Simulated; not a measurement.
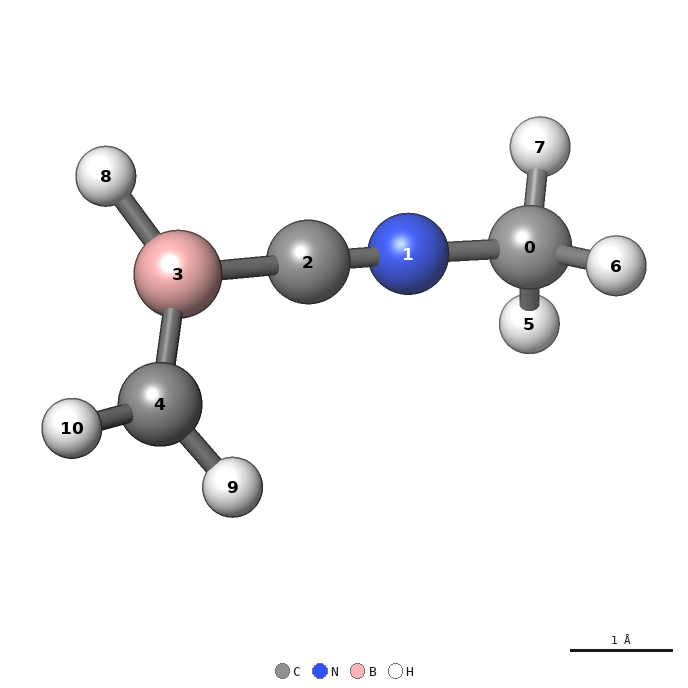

Starting geometry of the run. Atoms are numbered from 0, in the order of the input.

Input file:

```yaml
crystal:
  periodic: [false, false, false]
  atoms:
    - {symbol: C, position_ang: [-1.170385, 1.903703, -0.826259]}
    - {symbol: N, position_ang: [-0.693181, 0.672701, -0.347472]}
    - {symbol: C, position_ang: [-0.273566, -0.332736, 0.048040]}
    - {symbol: B, position_ang: [0.292666, -1.642633, 0.567536]}
    - {symbol: C, position_ang: [1.707074, -1.604730, 0.838779]}
    - {symbol: H, position_ang: [-0.673264, 2.156501, -1.764888]}
    - {symbol: H, position_ang: [-0.975176, 2.689092, -0.093447]}
    - {symbol: H, position_ang: [-2.245287, 1.835037, -0.998458]}
    - {symbol: H, position_ang: [-0.485796, -2.544536, 0.691644]}
    - {symbol: H, position_ang: [2.327588, -0.724714, 0.689878]}
    - {symbol: H, position_ang: [2.254626, -2.464784, 1.215246]}
basis:
  gaussian: {orbitals: "6-31G*"}
hamiltonian: {xc: {name: BLYP}}
md: {timestep: 0.5 fs, n_steps: 20, ensemble: nvt_nose_hoover, temperature: 300, initial_velocities: maxwell_boltzmann, seed: 666}
```

Command:

```sh
dft run in.yaml --threads 2 --pin off --events-out ev --progress --plain --max-ram 4352MiB
```

Result (its end):

```
mean field -5370.65325322 eV, -197.3678666963 hartree, gradient 1.6e-5 eV, S^2 0.000000; 1 other end points of the search recorded, 0 dependent functions left out
the calculation of the forces begins
reference -5370.65355153 eV, -197.3678776589 hartree; 18, 18 occupied and 69, 69 virtual orbitals, 1078 factors
md step    20: t =    10.00 fs  T =   170.9 K  F+E_penalty+E_count = -5370.65325322 eV  E_kin = 0.198840 eV  conserved = -5370.45492470 eV  (31 SCF iters)
Total energy: -5370.65355153 eV, -197.3678776589 hartree
Atom 0 at    -1.180924     1.925636    -0.804354 Å, force    -0.486961    -1.480397    -1.605470 eV/Å
Atom 1 at    -0.673241     0.645736    -0.405137 Å, force     0.105666    -0.602633     0.617423 eV/Å
Atom 2 at    -0.266347    -0.360531     0.107939 Å, force    -1.376682     2.866845    -1.558388 eV/Å
Atom 3 at     0.261267    -1.620409     0.560930 Å, force     1.403179    -1.565859     0.896834 eV/Å
Atom 4 at     1.719435    -1.588094     0.820851 Å, force    -1.163394    -0.642504     0.248744 eV/Å
Atom 5 at    -0.672216     2.206679    -1.742875 Å, force    -0.027383     0.113452    -0.029374 eV/Å
Atom 6 at    -0.992871     2.677438    -0.087981 Å, force     0.216096     1.098319     1.306522 eV/Å
Atom 7 at    -2.276175     1.855741    -1.037482 Å, force     0.548217    -0.004557     0.297049 eV/Å
Atom 8 at    -0.498912    -2.548120     0.718055 Å, force     0.131169     0.027030    -0.031880 eV/Å
Atom 9 at     2.402163    -0.759695     0.789099 Å, force     0.286600     0.762563    -0.268100 eV/Å
Atom 10 at     2.192615    -2.477459     1.212182 Å, force     0.363493    -0.572260     0.126639 eV/Å
Dipole moment:    -0.363829     0.922983    -0.315527 e Å
```

The calculation finished and met its thresholds.

The run behind this (11 atoms in its input) needed 29 s of wall time on 2 threads of Arm Neoverse V1. The host was shared, so the time is rough. The program was a development build.
